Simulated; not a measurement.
# NbGa2 (built on the sites of a database entry of NbB2): from the cell to its phonons

Aim: the vibrations of NbGa2 (built on the sites of a database entry of NbB2), their spectra, and whether the structure is stable.

Program: an electronic-structure code. Level of theory: DFT PBE+D3(BJ), scalar-relativistic, plane waves, PAW. Results are calculated unless marked as measured.

The structure was built from a prototype and need not be the compound's stable phase.

### Step 1. The structure

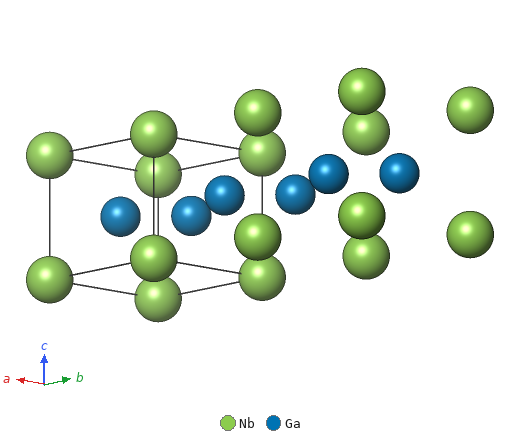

The cell as given, from a free direction (niobium green, gallium blue). 1×3×1 cells are drawn. Some periodic images of atoms are drawn too.

### Step 2. Coarse relaxation

A rough relaxation comes first, because large forces or stress need no tight tolerances yet.

input.yaml

```yaml
crystal:
  lattice:
    - [3.39934, 0.0, 0.0]
    - [-1.69967, 2.94391, 0.0]
    - [0.0, 0.0, 3.64167]
  atoms:
    - { symbol: Nb, position: [0.0, 0.0, 0.0] }
    - { symbol: Ga, position: [0.3333333333, 0.6666666667, 0.5] }
    - { symbol: Ga, position: [0.6666666667, 0.3333333333, 0.5] }
kpoints:
  mp_grid: { grid: [6, 6, 6] }
hamiltonian:
  xc: pbe
  dispersion: d3bj
scf:
  occupations: { method: gaussian, width: 0.1 }
output:
  forces: true
  stress: true
  eigenvalues: true
relax:
  adjacent_minimum: "off"
  f_tol: 0.05
  max_steps: 80
  cell: { stress_tol: 0.5 }
```

Command:

```sh
dft run input.yaml --threads 8 --pin off --max-ram 14336MiB --backend cpu --events-out ev --progress --plain --runs-dir out
```

Numbers of over 12 decimals in the logs are rounded to 6 here.

The program printed:

```text
The last accepted step is kept in <dir> (removed where the run ends without a failure and the disk answers)
Engine: dft, aarch64-unknown-linux-gnu
Pseudopotentials: kind: paw
Pseudopotential: Nb, paw, valence charge 13, recommended cutoff 420 eV (normal), Nb.paw
Pseudopotential: Ga, paw, valence charge 13, recommended cutoff 420 eV (normal), Ga.paw
Functional definition: PBE
  parameter kappa = 0.804
[...]
F+E_penalty+E_count = -12120.15363603 eV   max|allowed force component| = 2.244e-17 eV/Å   (the final SCF, on the basis selected at the relaxed cell)
  cell:  # Å, volume = 47.0808 Å³
    - [4.452036, 0, 0.0]
    - [-2.226018, 3.855576, 0.0]
    - [0.0, 0.0, 2.742813]
  atoms:
    - { symbol: Nb, position: [0, 0, 0.0] }
    - { symbol: Ga, position: [0.333333, 0.666667, 0.5] }
    - { symbol: Ga, position: [0.666667, 0.333333, 0.5] }
[key lines of the parts left out:]
SCF converged after 6 iterations
Free energy (F): -12120.153636 eV
Fermi energy:    15.265777 eV
P = ⅓ Tr σ = 0.1536 GPa (1.536 kbar)
```

Run time: 12 s. Hardware: 8 threads of Arm Neoverse N1, shared host; peak memory 0.42 GiB; 70 s of CPU time.

Step by step:

```
step  energy less that of the first step (eV)  largest force component (eV/Å)  pressure (GPa)  volume (Å³)
   1                                   0.0000                          0.0000           94.21        36.44
   2                                  -2.2611                          0.0000           49.26        40.38
   3                                  -3.5313                          0.0000           23.58        43.51
   4                                  -4.1793                          0.0000            8.16        45.67
   5                                  -4.3431                          0.0000            2.36        46.12
   6                                  -4.3447                          0.0000           -2.12        47.16
   7                                  -4.3487                          0.0000            0.10        46.55
  8*                                  -4.4415                          0.0000            3.20        46.55
   9                                  -4.4579                          0.0000            0.81        47.22
  10                                  -4.4642                          0.0000           -0.11        47.43
  11                                  -4.4676                          0.0000           -0.07        47.38
  12                                  -4.5034                          0.0000            0.19        47.18
  13                                  -4.6877                          0.0000            0.86        46.56
  14                                  -4.8140                          0.0000            3.80        45.87
  15                                  -4.7742                          0.0000            2.40        46.66
  16                                  -4.8351                          0.0000           -0.36        47.18
  17                                  -4.8357                          0.0000           -0.02        47.08
 18*                                  -4.8401                          0.0000            0.15        47.08
```

Relaxation steps marked * repeat the geometry before them on a plane-wave basis chosen anew for their cell, so energy and pressure can jump there. Relaxation step 15 was tried and not accepted.

The run keeps the 24 symmetry operations that it works with, so distortions that break them were not tested.

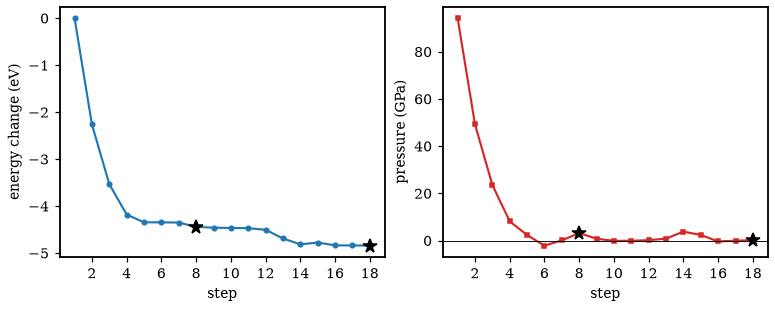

Energy and pressure along the relaxation. Stars mark steps on a basis chosen anew.

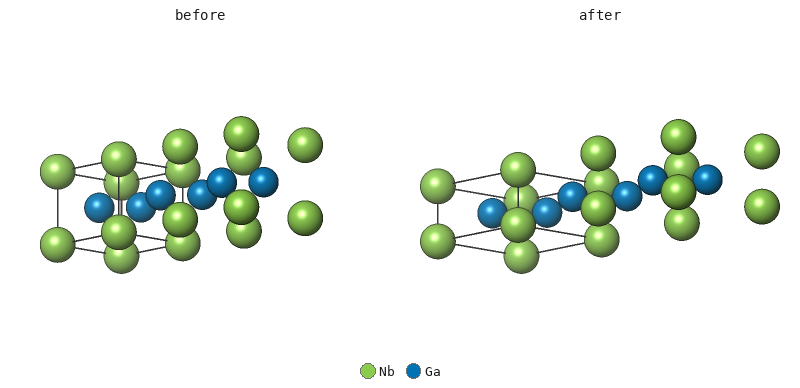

Before and after, at one scale.

```
     cell as run  before  after   change
           a (Å)   3.399  4.452  +31.0 %
           b (Å)   3.399  4.452  +31.0 %
           c (Å)   3.642  2.743  -24.7 %
volume (Å³/atom)   12.15  15.69  +29.2 %
```

Final coordinates:

```
Nb Ga
1.0
     4.45204    0.00000    0.00000
    -2.22602    3.85558    0.00000
     0.00000    0.00000    2.74281
Nb Ga
1 2
Cartesian
  0.0000 0.0000 0.0000
  0.0000 2.5704 1.3714
  2.2260 1.2852 1.3714
```

This step gave:

* pressure: 0.1536 GPa
* volume per atom: 15.69 Å³
* gap on the k-mesh: 0 eV

In this step the volume went from 12.15 to 15.69 Å³/atom.

### Step 3. Bringing the structure to rest

The cell and atoms are relaxed, since residual forces and stress would shift the frequencies.

input.yaml

```yaml
crystal:
  lattice:
    - [4.4520361702, 0.0, 0.0]
    - [-2.2260180851, 3.855576422, 0.0]
    - [0.0, 0.0, 2.7428126569]
  atoms:
    - { symbol: Nb, position: [0.0, 0.0, 0.0] }
    - { symbol: Ga, position: [0.3333333333, 0.6666666667, 0.5] }
    - { symbol: Ga, position: [0.6666666667, 0.3333333333, 0.5] }
kpoints:
  mp_grid: { grid: [12, 12, 16] }
hamiltonian:
  xc: pbe
  dispersion: d3bj
scf:
  occupations: { method: gaussian, width: 0.1 }
output:
  forces: true
  stress: true
  eigenvalues: true
  write_density: true
  write_potential: true
  elf: true
  volumetric_format: npy
relax:
  adjacent_minimum: "off"
  f_tol: 0.005
  max_steps: 80
  cell: { stress_tol: 0.05 }
```

The program printed:

```text
[...]
Crystal: 3 atoms, lattice volume = 47.081 Å³
Basis set: ecut = 420 eV, 939 PW (Γ), exchange–correlation on 60×60×40 points (8 copies of the dense FFT grid, shifted against one another)
Bands: 24, of which v1, the nominal top of the filled ones, is band 20 counted from 1 (19 counted from 0)
Symmetry: 24 space group operations
[...]
k-points: 171 of 2304
[...]
SCF iter   1: F=—  HF=-12120.169653 eV  |F-HF|=—  |Δ(HF+E_count)|=         —  Δρ=7.97e-3  dr2=3.88e-2  ethr=1.77e-3  ⟨swp⟩=5.4  Hψ=18358  notcnv=0
[...]
SCF iter   6: F=-12120.158146 eV  HF=-12120.158146 eV  |F-HF|=5.46e-9  |Δ(HF+E_count)|=   9.76e-7  Δρ=1.39e-5  dr2=6.33e-8  ethr=2.56e-10  ⟨swp⟩=7.0  Hψ=26714  notcnv=0
SCF 1 converged in 6 iterations: F = -12120.158146 eV  dr2 = 6.33e-8
[...]
relax step   1: F+E_penalty+E_count = -12120.15814619 eV  Δ(F+E_penalty+E_count) = +0.000e0 eV  max|allowed force component| = 2.159e-17 eV/Å  Δτ_max = 0.0000 Å  P = +0.041 GPa  Ω = 47.081 Å³  (6 SCF iters, dr2 threshold 1.00e-7 eV, accepted)
Crystal: 3 atoms, lattice volume = 47.161 Å³
[...]
SCF iter   6: F=-12120.159959 eV  HF=-12120.159959 eV  |F-HF|=2.91e-11  |Δ(HF+E_count)|=  7.04e-10  Δρ=6.52e-7  dr2=5.94e-11  ethr=1.05e-11  ⟨swp⟩=4.7  Hψ=22551  notcnv=0
SCF 2 converged in 6 iterations: F = -12120.159959 eV  dr2 = 5.94e-11
relax step   2: F+E_penalty+E_count = -12120.15995877 eV  Δ(F+E_penalty+E_count) = -1.813e-3 eV  max|allowed force component| = 2.274e-17 eV/Å  Δτ_max = 0.0000 Å  P = -0.371 GPa  Ω = 47.161 Å³  energy of the carried Pulay correction = -3.527e-5 eV  (6 SCF iters, dr2 threshold 3.00e-7 eV, accepted)
Crystal: 3 atoms, lattice volume = 46.983 Å³
[...]
SCF iter   6: F=-12120.160138 eV  HF=-12120.160138 eV  |F-HF|=3.64e-12  |Δ(HF+E_count)|=  4.69e-10  Δρ=1.78e-7  dr2=6.40e-12  ethr=2.04e-12  ⟨swp⟩=4.0  Hψ=20821  notcnv=0
SCF 3 converged in 6 iterations: F = -12120.160138 eV  dr2 = 6.40e-12
relax step   3: F+E_penalty+E_count = -12120.16013775 eV  Δ(F+E_penalty+E_count) = -1.790e-4 eV  max|allowed force component| = 5.204e-17 eV/Å  Δτ_max = 0.0000 Å  P = +0.157 GPa  Ω = 46.983 Å³  energy of the carried Pulay correction = +2.869e-5 eV  (6 SCF iters, dr2 threshold 3.00e-7 eV, accepted)
[...]
relax step   4: F+E_penalty+E_count = -12120.16014663 eV  Δ(F+E_penalty+E_count) = -8.881e-6 eV  max|allowed force component| = 3.971e-17 eV/Å  Δτ_max = 0.0000 Å  P = -0.001 GPa  Ω = 47.037 Å³  energy of the carried Pulay correction = +9.355e-6 eV  (6 SCF iters, accepted)
[...]
SCF iter   8: F=-12120.160135 eV  HF=-12120.160135 eV  |F-HF|=0.00e0  |Δ(HF+E_count)|=  1.82e-12  Δρ=2.76e-10  dr2=1.42e-17  ethr=1.00e-12  ⟨swp⟩=2.0  Hψ=10781  notcnv=0
SCF 5 converged in 8 iterations: F = -12120.160135 eV  dr2 = 1.42e-17
relax step   5: F+E_penalty+E_count = -12120.16013491 eV  Δ(F+E_penalty+E_count) = +1.172e-5 eV  max|allowed force component| = 4.125e-17 eV/Å  Δτ_max = 0.0000 Å  P = -0.000 GPa  Ω = 47.037 Å³  stress off target by 1.06e-3 GPa  SCF on the basis re-selected at this cell (its energy is not comparable with the rows above)  (8 SCF iters)
basis re-selected at this cell: Δ(F+E_penalty+E_count) = +1.172e-5 eV, ΔP = +0.001 GPa vs the last step (what re-selecting the basis moved, of the pressure what is left beyond the Pulay correction that the steps carried, after the strain that the cell walked since its last selection, with what the two solves' SCF thresholds leave and, on support functions, any second-order correction that the steps lacked; it is no m [...]
SCF converged after 8 iterations
Free energy (F): -12120.160135 eV
[...]
Internal energy: -12120.153971 eV  (E = F + TS)
E sigma→0 (E₀):  -12120.157053 eV
Entropy (-TS):   -0.006164 eV (-2.055 meV/atom)
Fermi energy:    15.349971 eV
[...]
--- Stress (GPa, compression-positive) ---
       -0.000046       0.000000      -0.000000
        0.000000      -0.000046      -0.000000
       -0.000000      -0.000000      -0.001058
  P = ⅓ Tr σ = -0.0004 GPa (-0.004 kbar)
--- Band table (eV; the first three rows and the last of 171) ---
  k-point 0: bands = [... 16 lower, 11.3974, 12.9155, 13.0149, 17.0592, 17.0592, 18.2209, 18.2209, 20.6446]
  k-point 1: bands = [... 16 lower, 11.4762, 13.0708, 13.0818, 16.5998, 16.5998, 18.6740, 18.6740, 20.5940]
  k-point 2: bands = [... 16 lower, 11.7103, 13.2838, 13.4945, 15.8358, 15.8358, 19.4368, 19.4368, 20.1994]
  k-point 170: bands = [... 16 lower, 12.3566, 12.3566, 13.9111, 16.1647, 16.9192, 16.9192, 17.4653, 17.4653]
--- Relaxed structure (4 steps of the walk, 4 accepted, 1 SCFs on fresh bases) ---
[...]
cell:  # Å, volume = 47.0374 Å³
    - [4.435137, 0.0, 0.0]
    - [-2.217568, 3.840941, 0.0]
    - [0.0, 0.0, 2.761203]
  atoms:
    - { symbol: Nb, position: [0, 0, 0.0] }
    - { symbol: Ga, position: [0.333333, 0.666667, 0.5] }
    - { symbol: Ga, position: [0.666667, 0.333333, 0.5] }
```

The job ended after 14 s (8 threads; peak memory 0.55 GiB; 1.7 min of CPU time).

Step by step:

```csv
step,energy less that of the first step (eV),largest force component (eV/Å),pressure (GPa),volume (Å³)
1,0.0000,0.0000,0.04,47.08
2,-0.0018,0.0000,-0.37,47.16
3,-0.0020,0.0000,0.16,46.98
4,-0.0020,0.0000,0.00,47.04
5*,-0.0020,0.0000,0.00,47.04
```

Relaxation steps marked * repeat the geometry before them on a plane-wave basis chosen anew for their cell, so energy and pressure can jump there.

Forces are held to the 24 operations that the run works with; a distortion that breaks them can't arise in this run.

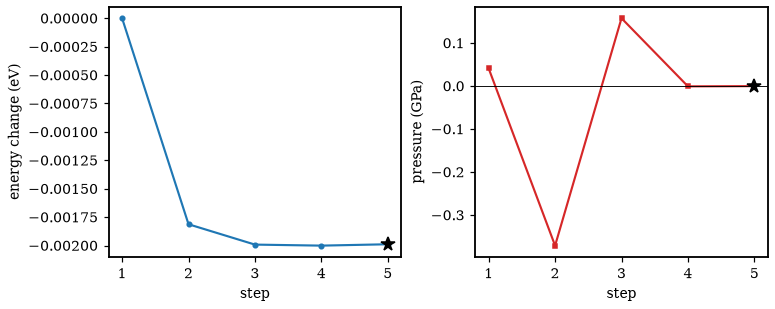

Energy and pressure along the relaxation. Stars mark steps on a basis chosen anew.

```
conventional cell, symmetrised  before  after  change
                         a (Å)   4.452  4.435  -0.4 %
                         b (Å)   4.452  4.435  -0.4 %
                         c (Å)   2.743  2.761  +0.7 %
              volume (Å³/atom)   15.69  15.68  -0.1 %
```

The relaxed structure:

```xyz
3
Lattice="4.4351 0.0000 0.0000 -2.2176 3.8409 0.0000 0.0000 0.0000 2.7612" Properties=species:S:1:pos:R:3 pbc="T T T"
Nb    0.0000    0.0000    0.0000
Ga    0.0000    2.5606    1.3806
Ga    2.2176    1.2803    1.3806
```

This step gave:

* pressure: -3.83e-4 GPa
* volume per atom: 15.68 Å³

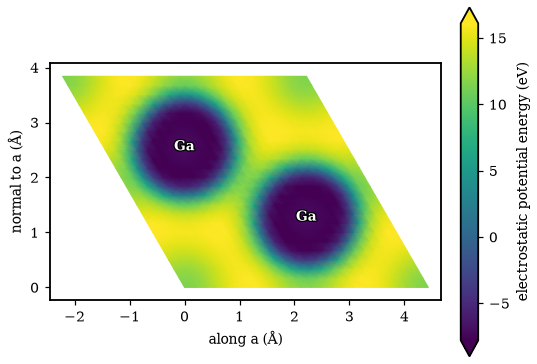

Electrostatic potential energy in the ab plane at fractional z = 0.500, with atoms of Ga within 0.2 Å of it. With pseudopotentials it is smooth inside the atoms' cores, unlike the true potential.

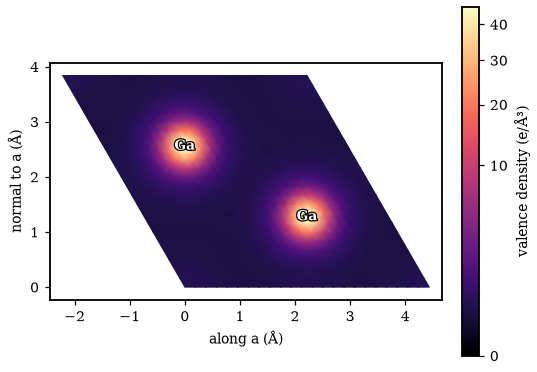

Valence density in the ab plane at fractional z = 0.500, with atoms of Ga within 0.2 Å of it. It is the smooth field of the valence electrons, not physical close to the nuclei. The colour scale is stretched toward low values.

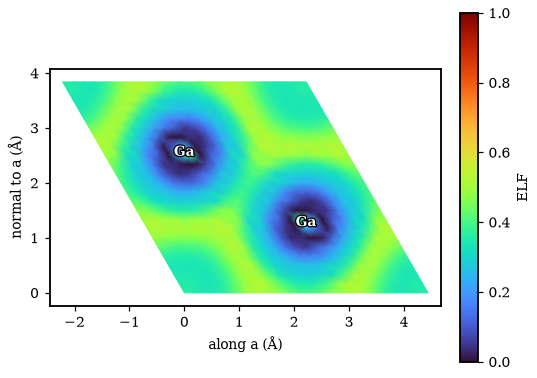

ELF in the ab plane at fractional z = 0.500, with atoms of Ga within 0.2 Å of it. It is the smooth field of the valence electrons, not physical close to the nuclei.

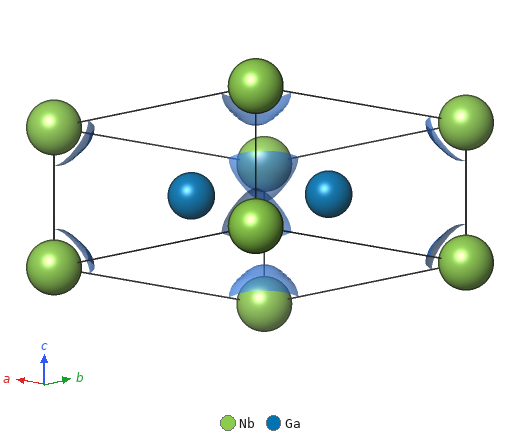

Surface of ELF = 0.71.

In this step the volume went from 15.69 to 15.68 Å³/atom.

### Step 4. Relaxing to small forces for the phonons

Phonons need a cell at rest on their own settings, so the relaxation is repeated with tight tolerances on forces and stress on the k mesh and occupations of the first response run.

input.yaml

```yaml
crystal:
  lattice:
    - [4.4351369515, 0.0, 0.0]
    - [-2.2175684758, 3.8409412693, 0.0]
    - [0.0, 0.0, 2.7612027757]
  atoms:
    - { symbol: Nb, position: [0.0, 0.0, 0.0] }
    - { symbol: Ga, position: [0.3333333333, 0.6666666667, 0.5] }
    - { symbol: Ga, position: [0.6666666667, 0.3333333333, 0.5] }
kpoints:
  mp_grid: { grid: [12, 12, 16] }
hamiltonian:
  xc: pbe
  dispersion: d3bj
scf:
  occupations: { method: methfessel_paxton, width: 0.2 }
output:
  forces: true
  stress: true
  eigenvalues: true
relax:
  adjacent_minimum: "off"
  f_tol: 0.001
  max_steps: 60
  cell: { stress_tol: 0.01 }
```

The program printed:

```text
[...]
Crystal: 3 atoms, lattice volume = 47.037 Å³
Basis set: ecut = 420 eV, 939 PW (Γ), exchange–correlation on 60×60×40 points (8 copies of the dense FFT grid, shifted against one another)
Bands: 24, of which v1, the nominal top of the filled ones, is band 20 counted from 1 (19 counted from 0)
Symmetry: 24 space group operations
[...]
k-points: 171 of 2304
[...]
--- Relaxed structure (3 steps of the walk, 3 accepted, 1 SCFs on fresh bases) ---
[...]
cell:  # Å, volume = 47.0279 Å³
    - [4.434810, 2.8865383119676507e-11, 0]
    - [-2.217405, 3.840658, 0]
    - [0, 0, 2.761052]
  atoms:
    - { symbol: Nb, position: [0, 0, 0] }
    - { symbol: Ga, position: [0.333333, 0.666667, 0.500000] }
    - { symbol: Ga, position: [0.666667, 0.333333, 0.500000] }
[key lines of the parts left out:]
SCF converged after 5 iterations
Free energy (F): -12120.155972 eV
Fermi energy:    15.350584 eV
P = ⅓ Tr σ = -0.0002 GPa (-0.002 kbar)
```

Run time: 9.8 s. Hardware: 8 threads; peak memory 0.56 GiB; 72 s of CPU time.

Little changed from the start: no atom moved by 0.005 Å and no cell edge by 0.1 %.

This step gave:

- pressure: -2.21e-4 GPa

The forces vanish by symmetry and the pressure is 0.000 GPa, within the tolerances set. The cell now holds 15.68 Å³/atom.

[end of part 1 of 2]

[Logs are printed without paths, hosts, clocks, repeated set-up lines and the standing remarks that a program may print on its own settings, such as how far it seeks lower states.]

[Hosts, paths, dates, database ids (printed as entryN), source tags and the programs' standing remarks are cut or masked in the printed files.]
